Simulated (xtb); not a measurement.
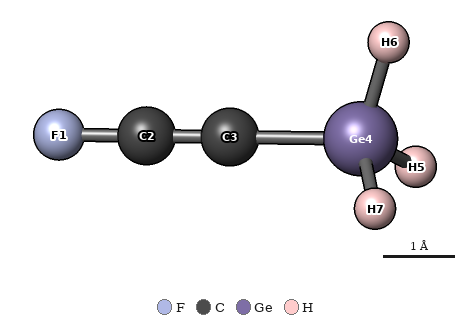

**Figure 1.** The structure (ball-and-stick view, seen at a tilt; atoms are numbered from 1 in the order of the input). Sticks mark near contacts. Bond lengths as drawn: C–C 1.21 Å, C–F 1.27 Å, C–Ge 1.90 Å and Ge–H 1.49 Å.

C$_{2}$H$_{3}$FGe: frequency calculation

System: C$_{2}$H$_{3}$FGe, SMILES FC#[C][GeH3].
Method: GFN1-xTB (xtb 6.7.1).

The geometry was optimised with GFN1-xTB.

**The input (start.xyz)**
```
7

F      1.46754    -2.43547     1.55971
C      0.89152    -1.47999     0.94765
C      0.34353    -0.57040     0.36472
Ge    -0.51537     0.85543    -0.54765
H     -1.52273     0.28231    -1.47742
H     -1.17561     1.72930     0.45645
H      0.51113     1.61882    -1.30347
```

**File xcontrol**
```
$symmetry
   desy=0.001
$end
```

Run on 1 thread of Intel Xeon @ 2.50GHz (Skylake/Cascade Lake), 189 GiB of memory available, shared host.

Command:
```bash
xtb start.xyz --hess --input xcontrol --gfn 1 > start.out 2> xtb.err
```

**Output**
```
* xtb version 6.7.1
   ID    Z sym.   atoms
    1    9 F      1
    2    6 C      2, 3
    3   32 Ge     4
    4    1 H      5-7

           -------------------------------------------------
          |                Calculation Setup                |
           -------------------------------------------------

          program call               : xtb start.xyz --hess --input xcontrol --gfn 1
          coordinate file            : start.xyz
          omp threads                :                     1

           -------------------------------------------------
          |                 G F N 1 - x T B                 |
           -------------------------------------------------

      * Hamiltonian:
        H0-scaling (s, p, d)           1.850000    2.250000    2.000000
        zeta-weighting                 0.000000
      * Dispersion:
        s8                             2.400000
        a1                             0.630000
        a2                             5.000000
        s9                             0.000000
      * Repulsion:
        kExp                           1.500000
        rExp                           1.000000
      * Coulomb:
        alpha                          2.000000
        third order                    atomic
        anisotropic                    false
      * Halogen bond correction:
        rad-scale                      1.300000
        damping                        0.440000

          ...................................................
          :                      SETUP                      :
          :.................................................:
          :  # basis functions                  28          :
          :  # atomic orbitals                  27          :
          :  # shells                           15          :
          :  # electrons                        22          :
          :  # halogen bonds                     0          :
          :  max. iterations                   250          :
          :  Hamiltonian                  GFN1-xTB          :
          :  restarted?                      false          :
          :  GBSA solvation                  false          :
          :  PC potential                    false          :
          :  electronic temp.          300.0000000     K    :
          :  accuracy                    1.0000000          :
          :  -> integral cutoff          0.2500000E+02      :
          :  -> integral neglect         0.1000000E-07      :
          :  -> SCF convergence          0.1000000E-05 Eh   :
          :  -> wf. convergence          0.2000000E-04 e    :
          :  Broyden damping             0.4000000          :
          :  net charge                          0          :
          :  unpaired electrons                  0          :
          ...................................................

 iter      E             dE          RMSdq      gap      omega  full diag
   1    -12.6217955 -0.126218E+02  0.818E+00    5.84       0.0  T
   2    -12.7106743 -0.888788E-01  0.448E+00    5.72       1.0  T
   3    -12.7135151 -0.284081E-02  0.237E+00    5.76       1.0  T
   4    -12.7173115 -0.379638E-02  0.550E-01    5.89       1.0  T
   5    -12.7200136 -0.270211E-02  0.225E-01    5.76       1.0  T
   6    -12.7206140 -0.600391E-03  0.480E-02    5.83       1.0  T
   7    -12.7206168 -0.282169E-05  0.150E-02    5.82       2.5  T
   8    -12.7206180 -0.121703E-05  0.176E-03    5.82      21.4  T
   9    -12.7206180 -0.104718E-07  0.793E-04    5.82      47.7  T
  10    -12.7206180 -0.208185E-08  0.202E-05    5.82    1870.1  T
  11    -12.7206180 -0.351186E-11  0.153E-07    5.82  100000.0  T

   *** convergence criteria satisfied after 11 iterations ***

         #    Occupation            Energy/Eh            Energy/eV
      -------------------------------------------------------------
         1        2.0000           -0.9141995             -24.8766
       ...           ...                  ...                  ...
         5        2.0000           -0.6230545             -16.9542
         6        2.0000           -0.6230545             -16.9542
         7        2.0000           -0.5042658             -13.7218
         8        2.0000           -0.4978649             -13.5476
         9        2.0000           -0.4978556             -13.5473
        10        2.0000           -0.4741844             -12.9032
        11        2.0000           -0.4741775             -12.9030 (HOMO)
        12                         -0.2601630              -7.0794 (LUMO)
        13                         -0.2601533              -7.0791
        14                         -0.2343922              -6.3781
        15                         -0.2343756              -6.3777
        16                         -0.2111095              -5.7446
       ...                                ...                  ...
        27                          1.2090097              32.8988
      -------------------------------------------------------------
                  HL-Gap            0.2140145 Eh            5.8236 eV
             Fermi-level           -0.3671702 Eh           -9.9912 eV

 SCC (total)                   0 d,  0 h,  0 min,  0.029 sec
 SCC setup                      ...        0 min,  0.000 sec (  0.582%)
 Dispersion                     ...        0 min,  0.000 sec (  0.240%)
 classical contributions        ...        0 min,  0.000 sec (  0.100%)
 integral evaluation            ...        0 min,  0.005 sec ( 17.575%)
 iterations                     ...        0 min,  0.012 sec ( 41.510%)
 molecular gradient             ...        0 min,  0.011 sec ( 38.373%)
 printout                       ...        0 min,  0.000 sec (  1.496%)

         :::::::::::::::::::::::::::::::::::::::::::::::::::::
         ::                     SUMMARY                     ::
         :::::::::::::::::::::::::::::::::::::::::::::::::::::
         :: total energy             -12.567964434416 Eh    ::
         :: gradient norm              0.000039757093 Eh/a0 ::
         :: HOMO-LUMO gap              5.823631375103 eV    ::
         ::.................................................::
         :: SCC energy               -12.720618023634 Eh    ::
         :: -> electrostatic           0.029220098311 Eh    ::
         :: repulsion energy           0.154379042674 Eh    ::
         :: dispersion energy         -0.001725453456 Eh    ::
         :: halogen bond corr.         0.000000000000 Eh    ::
         :: add. restraining           0.000000000000 Eh    ::
         :: total charge               0.000000000000 e     ::
         :::::::::::::::::::::::::::::::::::::::::::::::::::::

           -------------------------------------------------
          |                Numerical Hessian                |
           -------------------------------------------------
step length          :   0.00500
SCC accuracy         :   0.30000
Hessian scale factor :   1.00000
frozen atoms in %    :   0.00000    0
RMS gradient         :   0.00004
estimated CPU  time      0.01 min

writing file <hessian>.

 projected vibrational frequencies (cm⁻¹)
eigval :       -0.00    -0.00     0.00     0.00     0.00     0.00
eigval :      112.13   112.19   331.79   331.82   401.72   558.89
eigval :      558.92   772.21   832.35   832.46  1145.37  2204.90
eigval :     2205.00  2221.28  2343.49
           -------------------------------------------------
          |                Property Printout                |
           -------------------------------------------------

    * Orbital Energies and Occupations

         #    Occupation            Energy/Eh            Energy/eV
      -------------------------------------------------------------
         1        2.0000           -0.9141995             -24.8766
         2        2.0000           -0.6841721             -18.6173
         3        2.0000           -0.6724285             -18.2977
         4        2.0000           -0.6390319             -17.3889
         5        2.0000           -0.6230545             -16.9542
         6        2.0000           -0.6230545             -16.9542
         7        2.0000           -0.5042658             -13.7218
         8        2.0000           -0.4978649             -13.5476
         9        2.0000           -0.4978556             -13.5473
        10        2.0000           -0.4741844             -12.9032
        11        2.0000           -0.4741775             -12.9030 (HOMO)
        12                         -0.2601630              -7.0794 (LUMO)
        13                         -0.2601533              -7.0791
        14                         -0.2343922              -6.3781
        15                         -0.2343756              -6.3777
        16                         -0.2111095              -5.7446
        17                         -0.1586673              -4.3176
        18                         -0.1586640              -4.3175
        19                         -0.0823993              -2.2422
        20                         -0.0816364              -2.2214
        21                         -0.0816292              -2.2212
        22                         -0.0798764              -2.1735
       ...                                ...                  ...
        27                          1.2090097              32.8988
      -------------------------------------------------------------
                  HL-Gap            0.2140145 Eh            5.8236 eV
             Fermi-level           -0.3671702 Eh           -9.9912 eV

  Mulliken/CM5 charges         n(s)   n(p)   n(d)
     1F    -0.16490 -0.18819   1.809  5.355  0.000
     2C     0.28519  0.30783   1.016  2.699  0.000
     3C    -0.16521 -0.15380   1.178  2.987  0.000
     4Ge    0.13757 -0.07578   1.398  2.124  0.341
     5H    -0.03090  0.03663   1.031  0.000  0.000
     6H    -0.03086  0.03666   1.031  0.000  0.000
     7H    -0.03089  0.03664   1.031  0.000  0.000

Wiberg/Mayer (AO) data.
largest (>0.10) Wiberg bond orders for each atom

 ---------------------------------------------------------------------------
     #   Z sym  total        # sym  WBO       # sym  WBO       # sym  WBO
 ---------------------------------------------------------------------------
     1   9 F    1.240 --     2 C    1.050     3 C    0.153
     2   6 C    3.859 --     3 C    2.609     1 F    1.050     4 Ge   0.172
     3   6 C    3.920 --     2 C    2.609     4 Ge   1.087     1 F    0.153
     4  32 Ge   4.031 --     3 C    1.087     5 H    0.914     7 H    0.914
                             6 H    0.914     2 C    0.172
     5   1 H    0.997 --     4 Ge   0.914
     6   1 H    0.997 --     4 Ge   0.914
     7   1 H    0.997 --     4 Ge   0.914
 ---------------------------------------------------------------------------

Topologies differ in total number of bonds
Writing topology from bond orders to xtbtopo.mol

 dipole moment from electron density (au)
     X       Y       Z
  -0.0470   0.0781  -0.0493  total (Debye):    0.263

           -------------------------------------------------
          |               Frequency Printout                |
           -------------------------------------------------
 projected vibrational frequencies (cm⁻¹)
eigval :       -0.00    -0.00     0.00     0.00     0.00     0.00
eigval :      112.13   112.19   331.79   331.82   401.72   558.89
eigval :      558.92   772.21   832.35   832.46  1145.37  2204.90
eigval :     2205.00  2221.28  2343.49
 reduced masses (amu)
   1: 37.84   2: 20.42   3: 23.13   4: 34.80   5: 56.00   6: 44.70   7: 13.51   8: 13.51
   9: 13.13  10: 13.13  11: 36.53  12:  5.24  13:  5.24  14:  2.44  15:  1.67  16:  1.67
  17: 15.36  18:  2.14  19:  2.14  20:  1.30  21: 12.08
 IR intensities (km·mol⁻¹)
   1:  0.00   2:  0.01   3:  0.01   4:  0.00   5:  0.00   6:  0.00   7:  3.08   8:  3.08
   9: 14.04  10: 14.04  11: 70.66  12:150.19  13:150.16  14:310.14  15:126.26  16:126.27
  17: 86.20  18:489.88  19:489.83  20: 32.77  21:578.16
 Raman intensities (Ä⁴*amu⁻¹)
   1:  0.00   2:  0.00   3:  0.00   4:  0.00   5:  0.00   6:  0.00   7:  0.00   8:  0.00
Refinement of some symmetry elements was terminated before convergence was reached.
Some symmetry elements may remain unidentified.
Molecule has the following symmetry elements: 2*(sigma)
WARNING: These symmetry elements match no point group I know of. Sorry.
Trying fallback mode to highest recognized Axis...
   9:  0.00  10:  0.00  11:  0.00  12:  0.00  13:  0.00  14:  0.00  15:  0.00  16:  0.00
  17:  0.00  18:  0.00  19:  0.00  20:  0.00  21:  0.00
 output can be read by thermo (or use thermo option).
 writing <g98.out> molden fake output.
 recommended (thermochemical) frequency scaling factor: 1.0
           -------------------------------------------------
          |             Thermodynamic Functions             |
           -------------------------------------------------

c1  symmetry found (for desy threshold:  0.10E-02) used in thermo

          ...................................................
          :                      SETUP                      :
          :.................................................:
          :  # frequencies                          15      :
          :  # imaginary freq.                       0      :
          :  linear?                             false      :
          :  only rotor calc.                    false      :
          :  symmetry                               c1      :
          :  rotational number                       1      :
          :  scaling factor                  1.0000000      :
          :  rotor cutoff                   50.0000000 cm⁻¹ :
          :  imag. cutoff                  -20.0000000 cm⁻¹ :
          :.................................................:

    mode    ω/cm⁻¹     T·S(HO)/kcal·mol⁻¹    T·S(FR)/kcal·mol⁻¹   T·S(vib)
   ------------------------------------------------------------------------
       1    112.13    -0.96355 ( 96.20%)    -0.81712 (  3.80%)    -0.95798
       2    112.19    -0.96323 ( 96.20%)    -0.81696 (  3.80%)    -0.95768
   ------------------------------------------------------------------------

   temp. (K)  partition function   enthalpy   heat capacity  entropy
                                   cal/mol     cal/K/mol   cal/K/mol   J/K/mol
 298.15  VIB   12.9                 1951.816     12.895     11.587
         ROT  0.670E+05              888.752      2.981     25.064
         INT  0.862E+06             2840.568     15.876     36.651
         TR   0.125E+28             1481.254      4.968     40.210
         TOT                        4321.8224    20.8440    76.8614   321.5880

       T/K    H(0)-H(T)+PV         H(T)/Eh          T*S/Eh         G(T)/Eh
   ------------------------------------------------------------------------
    298.15    0.688726E-02    0.409790E-01    0.365193E-01    0.445964E-02
   ------------------------------------------------------------------------

         :::::::::::::::::::::::::::::::::::::::::::::::::::::
         ::                  THERMODYNAMIC                  ::
         :::::::::::::::::::::::::::::::::::::::::::::::::::::
         :: total free energy         -12.563504793311 Eh   ::
         ::.................................................::
         :: total energy              -12.567964434416 Eh   ::
         :: zero point energy           0.034091694232 Eh   ::
         :: G(RRHO) w/o ZPVE           -0.029632053126 Eh   ::
         :: G(RRHO) contrib.            0.004459641105 Eh   ::
         :::::::::::::::::::::::::::::::::::::::::::::::::::::

           -------------------------------------------------
          | TOTAL ENERGY              -12.567964434416 Eh   |
          | TOTAL ENTHALPY            -12.526985477873 Eh   |
          | TOTAL FREE ENERGY         -12.563504793311 Eh   |
          | GRADIENT NORM               0.000039757354 Eh/α |
          | HOMO-LUMO GAP               5.823631324519 eV   |
           -------------------------------------------------

------------------------------------------------------------------------
------------------------------------------------------------------------
 total:
 *  cpu-time:     0 d,  0 h,  0 min,  0.452 sec
 * ratio c/w:     0.744 speedup
 SCF:
 *  cpu-time:     0 d,  0 h,  0 min,  0.014 sec
 * ratio c/w:     0.483 speedup
 analytical hessian:
 *  cpu-time:     0 d,  0 h,  0 min,  0.425 sec
 * ratio c/w:     0.763 speedup
```

**File vibspectrum**
```
$vibrational spectrum
#  mode     symmetry     wave number   IR intensity    selection rules
#                         cm**(-1)      (km*mol⁻¹)        IR
     1                      -0.00         0.00000          -
     2                      -0.00         0.00000          -
     3                       0.00         0.00000          -
     4                       0.00         0.00000          -
     5                       0.00         0.00000          -
     6                       0.00         0.00000          -
     7        a            112.13         3.08368         YES
     8        a            112.19         3.07974         YES
     9        a            331.79        14.03994         YES
    10        a            331.82        14.04046         YES
    11        a            401.72        70.66431         YES
    12        a            558.89       150.18692         YES
    13        a            558.92       150.16010         YES
    14        a            772.21       310.14459         YES
    15        a            832.35       126.25590         YES
    16        a            832.46       126.26910         YES
    17        a           1145.37        86.20241         YES
    18        a           2204.90       489.88204         YES
    19        a           2205.00       489.82589         YES
    20        a           2221.28        32.77251         YES
    21        a           2343.49       578.15510         YES
$end
```

**Standard error**
```
normal termination of xtb
```

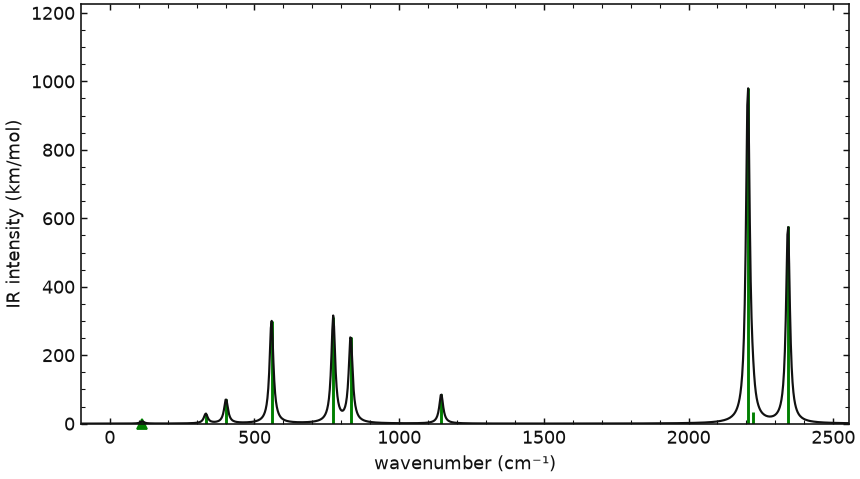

**Figure 2.** Harmonic infrared spectrum, unscaled: sticks (degenerate modes added up, dark ones marked on the axis) with a Lorentzian envelope of 16 cm⁻¹ full width, scaled to the tallest stick. 15 modes from 112 to 2343 cm⁻¹, none imaginary. The strongest line is at 2205 cm⁻¹ (980 km/mol). All modes, in cm⁻¹ (km/mol): 112 (3.1), 112 (3.1), 332 (14.0), 332 (14.0), 402 (71), 559 (150), 559 (150), 772 (310), 832 (126), 832 (126), 1145 (86), 2205 (490), 2205 (490), 2221 (33), 2343 (578).

**Key numbers**

- outcome: converged
- electrons treated: 22
- total energy: −12.567964 hartree
- dispersion energy: −0.001725 hartree
- basis functions: 28
- HOMO: −12.90 eV
- LUMO: −7.08 eV
- zero-point energy: 0.034092 hartree
- dipole moment: 0.26 D
- wavenumbers, lowest and highest: 112 and 2343 cm⁻¹
- wall time: 0.73 s
- peak memory: 0.07 GiB

Settings chosen away from the usual ones: method = gfn1-xtb; task = frequencies; x = {"symmetry_threshold": 0.001}; geo = {"prev": "A"}.
